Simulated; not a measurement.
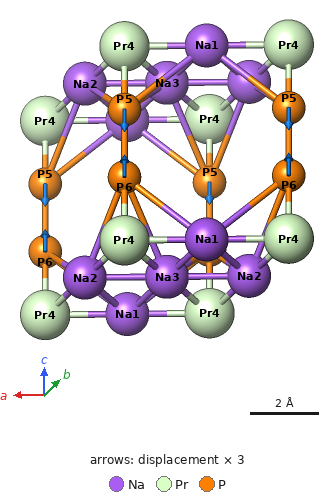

A relaxation of solid Na$_{3}$PrP$_{2}$ (a generated structure, set up in P6/mmm) (coarse preliminary run). The starting structure is drawn; blue arrows show the displacements (the part carried along by the change of the cell is left out), 3 times their true length.

A ball-and-stick model of the cell of the calculation, seen from a free direction.

Computed with an electronic-structure code, DFT PBE, scalar-relativistic, plane waves, PAW; 4f electrons in the core of a trivalent norm-conserving potential. (plane-wave cutoff 660 eV; k-point mesh 6 × 6 × 4; occupations gaussian; smearing width 0.1 eV; no spin polarisation; cell and atoms relaxed; force threshold 0.04 eV/Å; at most 70 steps)

What did the optimiser do to the structure, and how much energy did it gain?

Over 11 accepted moves (13 points after the start) the energy falls by 12.088 eV per cell of the calculation. The largest force component goes from 8.2 to 0.037 eV/Å. The pressure goes from 33.35 to −0.04 GPa. At 2 points the geometry stayed and the basis and grid were re-selected for the new cell (energy shift of 0.440 eV per cell of the calculation at most each time). The largest moves relative to the cell, 0.26 Å, are those of P5 and P6. P5 goes along −c. Na and Pr stay in place. The drawn cell changes as follows: a = b 4.875 → 7.387 Å (+51.5 %), c 6.729 → 7.341 Å (+9.1 %); the volume changes by +150.6 %. Near-neighbour distances that change, for instance: Na1–P5 3.278 → 4.549 Å, Na1–Pr4 2.437 → 3.694 Å, Na1–Na2 2.437 → 3.694 Å, Pr4–P5 2.192 → 2.656 Å. The space group stays P6/mmm (No. 191).

The PBE cell relaxation behind this (6 atoms in its input) needed 7.8 min of wall time on one thread of Intel Xeon at 2.5 GHz (Skylake/Cascade Lake), with a peak memory of 0.84 GiB. Launch command: `dft run input.yaml --threads 1 --pin off --max-ram 2560MiB --backend cpu --events-out ev --progress --plain --runs-dir out`. The host was shared, and the program was a development build.
